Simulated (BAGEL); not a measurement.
**singlet [C2H3F2]+: a chain of runs**

We compute the energy (singlet [C2H3F2]+, HF/6-31G*), then a single-point energy (doublet C2H3F2, NEVPT2(3,3)/6-31G*), then a single-point energy (doublet C2H3F2, CASPT2(3,3)/6-31G*) of C2H3F2. 

The calculation is run with BAGEL 1.2.2.

3 further runs of the same task are left out: 3 set aside as unsound or not needed.

### 1 The structure to begin with

[C2H3F2]+: 7 atoms, total charge +1, spin state singlet. SMILES of the parent species: `[CH2]C(F)F`. The C2–H7 distance was set to 1.760 Å, away from the relaxed value. That shape belongs to the parent species and isn't relaxed for this state. At this shape a bond of the SMILES string is far longer than usual.

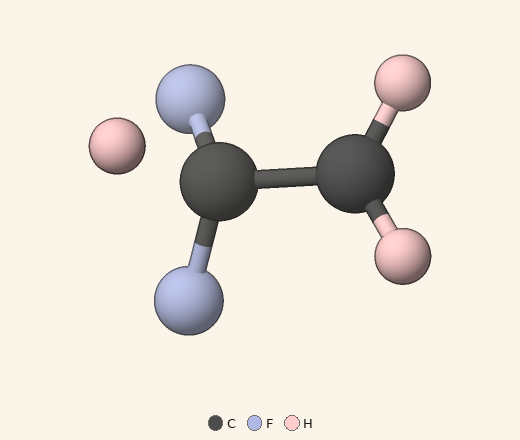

Viewed from a chosen angle; carbon dark grey, fluorine light blue, hydrogen pink.

### 2 A single-point energy at HF/6-31G(d) (density fitting with svp-jkfit, spherical functions) (run 1)

Contents of calc.json:

```json
{ "bagel": [

{
  "title": "molecule",
  "basis": "6-31gs.json",
  "df_basis": "svp-jkfit",
  "geometry": [
    { "atom": "C", "xyz": [    -2.03059387,     1.24982517,     0.41903165 ] },
    { "atom": "C", "xyz": [    -0.48706557,    -1.06735700,     0.44851138 ] },
    { "atom": "F", "xyz": [    -0.20152795,    -1.93908766,     2.85280993 ] },
    { "atom": "F", "xyz": [    -1.61069672,    -2.92552470,    -0.92985486 ] },
    { "atom": "H", "xyz": [    -3.14439845,     1.69372184,    -1.23372282 ] },
    { "atom": "H", "xyz": [    -1.85673907,     2.58888511,     1.95065467 ] },
    { "atom": "H", "xyz": [     2.56946061,    -0.65554599,    -0.79538573 ] }
  ]
},

{ "title": "hf", "charge": 1 },

{ "title": "print", "file": "orbitals.molden", "orbitals": "true" }

]}
```

The basis set 6-31G* is read from a file made from the Basis Set Exchange's data (not shown).

On the command line:

```sh
$ BAGEL_NUM_THREADS=1 BAGEL calc.json > calc.out
```

Output:

```text
* using 1 threads per process

  ===============================================================
  ===============================================================

  *** Geometry ***

  { "atom" : "C", "xyz" : [     -2.030594,      1.249825,      0.419032 ] },
  { "atom" : "C", "xyz" : [     -0.487066,     -1.067357,      0.448511 ] },
  { "atom" : "F", "xyz" : [     -0.201528,     -1.939088,      2.852810 ] },
  { "atom" : "F", "xyz" : [     -1.610697,     -2.925525,     -0.929855 ] },
  { "atom" : "H", "xyz" : [     -3.144398,      1.693722,     -1.233723 ] },
  { "atom" : "H", "xyz" : [     -1.856739,      2.588885,      1.950655 ] },
  { "atom" : "H", "xyz" : [      2.569461,     -0.655546,     -0.795386 ] },

  Number of auxiliary basis functions:      358

  Since a DF basis is specified, we compute 2- and 3-index integrals:
    o Being stored without compression. Storage requirement is 0.011 GB

  Number of basis functions:       62
  Number of electrons      :       33

    * METHOD: MOLECULE                             0.12

  *** RHF ***

  === Nuclear Repulsion ===
   121.5849481805

      * DIIS with orbital gradients will be used.

  === RHF iteration (6-31gs.json) ===
      0       -275.61941519          0.02901314           0.03
      1       -275.76588260          0.01970816           0.02
      2       -275.85300970          0.00227167           0.02
[... 12 lines of this table left out ...]
     15       -275.85638457          0.00000001           0.02
    * SCF iteration converged.

    * Permanent dipole moment:
           (    0.037837,    -2.618580,     0.668120) a.u.

    * METHOD: HF                                   0.44

    * METHOD: PRINT                                0.02

  ===============================================================
```

It took 1.1 s on 1 thread of AMD EPYC 7R43 (Zen 3), shared host; peak memory 0.14 GiB.

### 3 Doublet neutral C2H3F2: the energy at NEVPT2(3,3)/6-31G(d) (density fitting with svp-jkfit, spherical functions) (run 2)

Contents of calc.json:

```json
{ "bagel" : [

{
  "title" : "molecule",
  "basis" : "6-31gs.json",
  "df_basis" : "svp-jkfit",
  "angstrom" : false,
  "geometry" : [
    { "atom" : "C", "xyz" : [ -2.03059387,  1.24982517,  0.41903165 ] },
    { "atom" : "C", "xyz" : [ -0.48706557, -1.06735700,  0.44851138 ] },
    { "atom" : "F", "xyz" : [ -0.20152795, -1.93908766,  2.85280993 ] },
    { "atom" : "F", "xyz" : [ -1.61069672, -2.92552470, -0.92985486 ] },
    { "atom" : "H", "xyz" : [ -3.14439845,  1.69372184, -1.23372282 ] },
    { "atom" : "H", "xyz" : [ -1.85673907,  2.58888511,  1.95065467 ] },
    { "atom" : "H", "xyz" : [  2.56946061, -0.65554599, -0.79538573 ] }
  ]
},
{
  "title" : "hf",
  "charge" : 1
},
{
  "title" : "casscf",
  "nstate" : 1,
  "nact" : 3,
  "nclosed" : 15,
  "charge" : 0,
  "nspin" : 1,
  "active" : [16, 17, 18],
  "maxiter" : 200,
  "natocc" : true
},
{
  "title" : "nevpt2",
  "nstate" : 1,
  "nact" : 3,
  "nclosed" : 15,
  "charge" : 0,
  "nspin" : 1,
  "active" : [16, 17, 18],
  "maxiter" : 200,
  "natocc" : true,
  "ncore" : 4
},
{
  "title" : "print",
  "file" : "orbitals.molden",
  "orbitals" : true
}

]}
```

The basis set 6-31G* is read from a file made from the Basis Set Exchange's data (not shown).

On the command line:

```sh
$ BAGEL_NUM_THREADS=1 BAGEL calc.json > calc.out
```

Output:

```text
* using 1 threads per process

  ===============================================================
  ===============================================================

  *** Geometry ***

[... 31 lines left out ...]
    * SCF iteration converged.
[... 1 line left out ...]
    * Permanent dipole moment:
[... 28 lines left out ...]
    * Second-order optimization converged. *
[... 11 lines left out ...]
     * ci vector, state   0, <S^2> = 0.7500
[... 8 lines left out ...]
    * METHOD: CASSCF                               1.10

    * freezing 4 orbitals

  === DF-NEVPT2 calculation ===

    * 3-index integral transformation done
    * assembly done

      NEVPT2 correlation energy:   -0.5554404309      0.10

          (+0)     -0.4568917564
          (+0)'    -0.0222388212
          (+1)     -0.0216532432
          (+1)'    -0.0004164357
          (+2)     -0.0005204917
          (-1)     -0.0489732939
          (-1)'    -0.0013922625
          (-2)     -0.0033541263

      NEVPT2 total energy:       -276.7937239833

    * METHOD: NEVPT2                               0.15

    * METHOD: PRINT                                0.02

  ===============================================================
```

Wall time 2.3 s (1 thread of AMD EPYC 7R43 (Zen 3), shared host); peak memory 0.14 GiB.

### 4 Doublet neutral C2H3F2: the energy at CASPT2(3,3)/6-31G(d) (density fitting with svp-jkfit, spherical functions) (run 3)

Contents of job.json:

```json
{ "bagel": [

{
  "title": "molecule",
  "basis": "6-31gs.json",
  "df_basis": "svp-jkfit",
  "geometry": [
    { "atom": "C", "xyz": [    -2.03059387,     1.24982517,     0.41903165 ] },
    { "atom": "C", "xyz": [    -0.48706557,    -1.06735700,     0.44851138 ] },
    { "atom": "F", "xyz": [    -0.20152795,    -1.93908766,     2.85280993 ] },
    { "atom": "F", "xyz": [    -1.61069672,    -2.92552470,    -0.92985486 ] },
    { "atom": "H", "xyz": [    -3.14439845,     1.69372184,    -1.23372282 ] },
    { "atom": "H", "xyz": [    -1.85673907,     2.58888511,     1.95065467 ] },
    { "atom": "H", "xyz": [     2.56946061,    -0.65554599,    -0.79538573 ] }
  ]
},

{ "title": "hf", "charge": 1 },

{ "title": "casscf", "nstate": 1, "nact": 3, "nclosed": 15, "nspin": 1, "active": [16, 17, 18], "maxiter": 200, "natocc": "true" },

{ "title": "print", "file": "orbitals.molden", "orbitals": "true" },

{ "title": "smith", "method": "caspt2", "ms": "true", "xms": "true", "sssr": "true", "shift": 0.2, "shift_imag": "true", "ncore": 4 }

]}
```

The basis set 6-31G* is read from a file made from the Basis Set Exchange's data (not shown).

On the command line:

```sh
$ BAGEL_NUM_THREADS=1 BAGEL job.json > job.out
```

Output:

```text
* using 1 threads per process

  ===============================================================
  ===============================================================

  *** Geometry ***

[... 33 lines left out ...]
    * Permanent dipole moment:
[... 40 lines left out ...]
     * ci vector, state   0, <S^2> = 0.7500
[... 26 lines left out ...]
       #      aibj      arbs      arbi      airj      risj      airs      arst      rist         Etot      error   time
[... 8 lines left out ...]
      ------------------------------------------------------------------------------------------------------------------

    * CASPT2 energy : state  0     -276.8012741235
        w/o shift correction       -276.7993353799
        reference weight              0.8684605825

    * METHOD: SMITH                                0.43

  ===============================================================
```

It took 2.6 s on 1 thread of AMD EPYC 7R43 (Zen 3), shared host; peak memory 0.14 GiB.

### 5 Outcome

| quantity | value |
| --- | --- |
| run 1, HF/6-31G*: total energy | -275.85638 Eh |
| run 1, HF/6-31G*: HOMO energy | -18.69 eV |
| run 1, HF/6-31G*: LUMO energy | -7.89 eV |
| run 1, HF/6-31G*: HOMO–LUMO gap | 10.80 eV |
| doublet neutral C2H3F2, run 2: total energy | -276.79372 Eh |
| doublet neutral C2H3F2, run 3: total energy | -276.80127 Eh |
